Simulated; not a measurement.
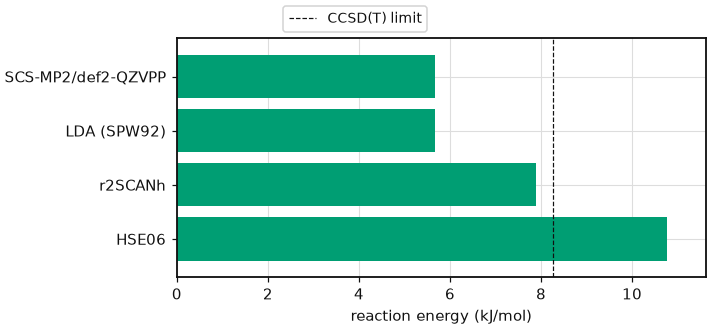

Electronic reaction energy of SiH₄TeS (S[SiH2][TeH]) + NH₃ (N) → SiNH₅Te (N[SiH2][TeH]) + H₂S (S) (SMILES in brackets) at several levels (functionals in def2-TZVPP unless a basis is named), isolated molecules at PBE0-D4 triple-zeta geometries, minima by their frequencies, no zero-point or thermal terms. The line is frozen-core CCSD(T) at the basis limit (MP2 extrapolated from triple and quadruple zeta, plus CCSD(T) less MP2 in a smaller set). The distance of SCS-MP2/def2-QZVPP to the limit includes basis error. Core potentials past Kr.

### What range do the values span, the line included?

From 5.7 kJ/mol (SCS-MP2/def2-QZVPP) to 10.8 kJ/mol (HSE06).

### What do zero-point energy and temperature add?

Zero-point change −7.3 kJ/mol; at 298.15 K and 1 bar the CCSD(T) limit plus thermal terms gives an enthalpy of reaction of 0.7 and a free energy of 0.1 kJ/mol (harmonic PBE0-D4 modes, ideal gas).

Known limits of this run: outer-core shells are correlated without core-valence functions, which makes the correlated values less sure; spin-orbit coupling is left out, and with Te it can shift these values.
